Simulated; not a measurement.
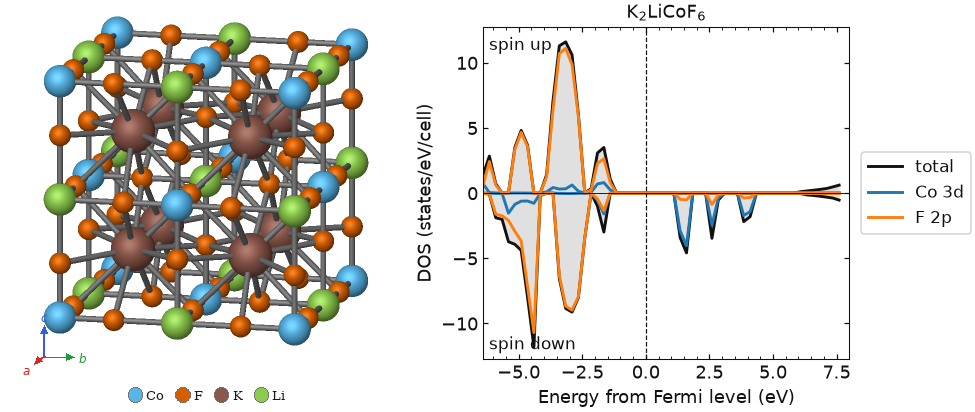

Density of states, beside the structure. Energies are counted from the Fermi level. The partial curves are projected on Löwdin-orthogonalised atomic shells. Spin-down states are drawn negative.

The material is K2LiCoF6, space group Fm-3m, 10 atoms in the cell, a structure borrowed from another compound.

Method: DFT with r2SCAN, PAW plane waves, Ueff = 3.29 eV on Co d, spin-polarised, 5×5×5 k mesh, cold smearing of 0.019 eV.

Q: Is there a gap at the Fermi level, and how wide?

A: There is a gap; over the k points computed it is 2.74 eV.

Q: Which states form the band edges?

A: By projected weight, the top eV of the valence band is F 2p (65 %) and Co 3d (35 %); the bottom eV of the conduction band is Co 3d (85 %) and F 2p (15 %). The gap is of charge-transfer type, from anion p to metal d states.

Q: Is the cell magnetic? Give the net moment.

A: The two spin channels differ: the cell has a net moment of 4.0 μB, with spin up in the majority.

Gaps of Fe, Co and Ni magnets come out somewhat low on these PAW datasets. This magnetic state lies 7 meV an atom above the lowest one found. The run kept no symmetry, so the electronic state (orbital or magnetic order) can be less symmetric than the lattice. The structure was built from a prototype or by substitution, so it need not be a known phase.

Cost: the run behind this (10 atoms in its input) took 1.7 min of wall time on 2 threads (processor not recorded). The program was a development build.
